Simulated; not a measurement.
```xyz
5
charge 1, multiplicity 2
O    -1.8372    0.2586   -0.6731
Cd    0.0399    0.0178   -0.1724
O     1.9567   -0.2053    0.1562
H    -2.4166   -0.3649   -0.2295
H     2.2573    0.2939    0.9189
```

Geometry: the geometry of the neutral molecule.

Describe the molecule in this file.

The species is CdH₂O₂⁺. It is an open-shell species. Coordination: 2 O bent; 1 Cd linear.

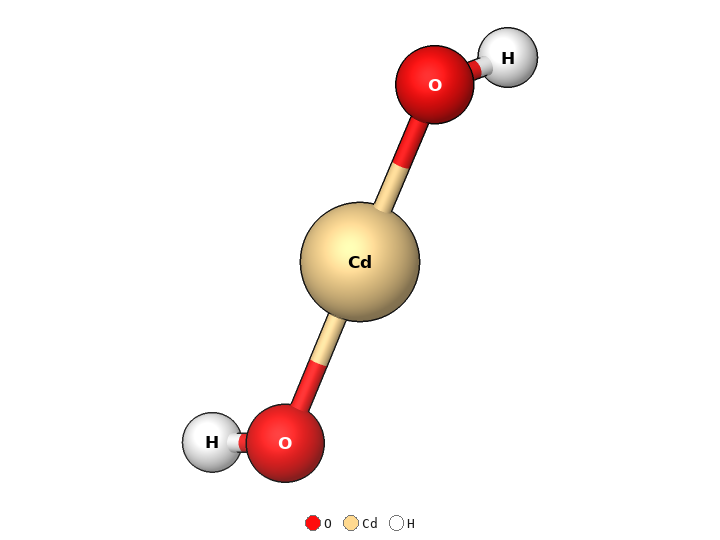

Figure made from data computed with an electronic-structure code.

Run time: the r2SCAN-D4/def2-TZVPP run behind this (5 atoms in its input) took 4.6 s of wall time on 4 threads of AMD EPYC 9R45. The host was shared, so the time is rough. The program was a development build.
